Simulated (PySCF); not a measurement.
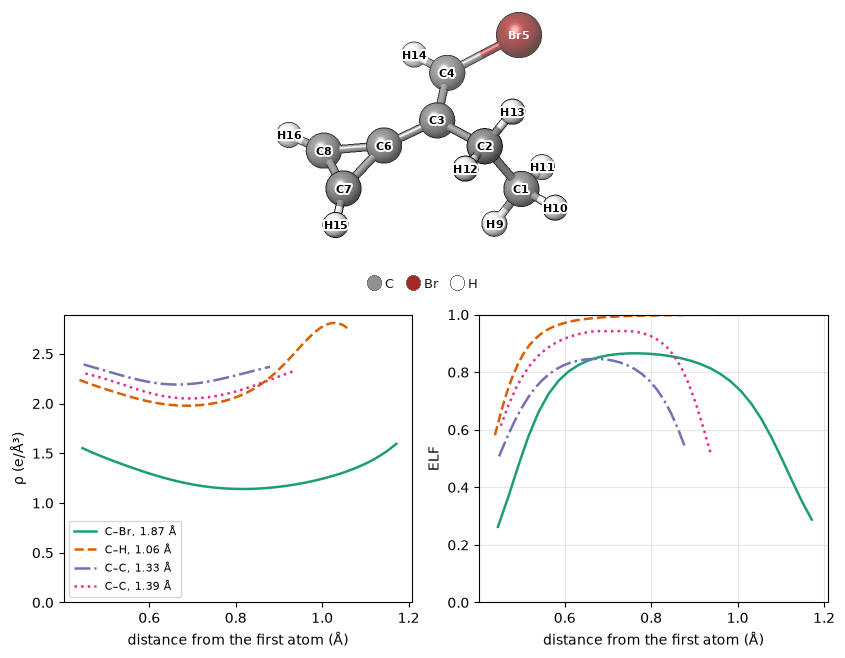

C7H8Br (SMILES CC/C(=C\Br)C1=C[CH]1) (doublet). Electron density and ELF along straight lines between neighbouring atoms. The curves leave out the atomic cores. The structure is drawn too.

Geometry: GFN2-xTB.

Theory: UKS B3LYP, def2-TZVP-core on Br, pcH-1 on C H, non-relativistic, mean-field spin-orbit, GIAO in PySCF.

```xyz
16

C    -1.9016   -0.7713    0.3493
C    -0.9722   -0.3264   -0.7793
C     0.1492    0.5358   -0.2506
C    -0.0185    1.9009   -0.0420
Br   -1.6081    2.8159   -0.4301
C     1.3285   -0.0546    0.0609
C     2.1980   -1.2071    0.1447
C     2.6978   -0.0452    0.5468
H    -1.3459   -1.3336    1.0976
H    -2.6965   -1.4028   -0.0408
H    -2.3549    0.0906    0.8333
H    -0.5490   -1.2054   -1.2692
H    -1.5449    0.2335   -1.5206
H     0.7631    2.5238    0.3546
H     2.3313   -2.2508   -0.0083
H     3.5162    0.5055    0.9423
```

**What can be read from the curves?**

C–Br (1.87 Å): ρ is about 1.2 e/Å³ halfway; the ELF peaks at about 0.85 between the atoms; a covalent bond.
C–H (1.06 Å): ρ is about 2.1 e/Å³ halfway; the ELF climbs to about 1 towards the hydrogen, as it does in any bond to H: an ordinary covalent bond to hydrogen.
C–C (1.33 Å): ρ is about 2.2 e/Å³ halfway; the ELF peaks at about 0.85 between the atoms: a short, multiple covalent bond.
C–C (1.39 Å): the density is about 2.1 e/Å³ at the midpoint; the ELF peaks at about 0.95 between the atoms: a covalent bond.

Cost: the PySCF run behind this (16 atoms in its input) needed 3.6 min on one thread of Arm Neoverse V2, with a peak memory of 1.5 GiB. The host was shared with other jobs.
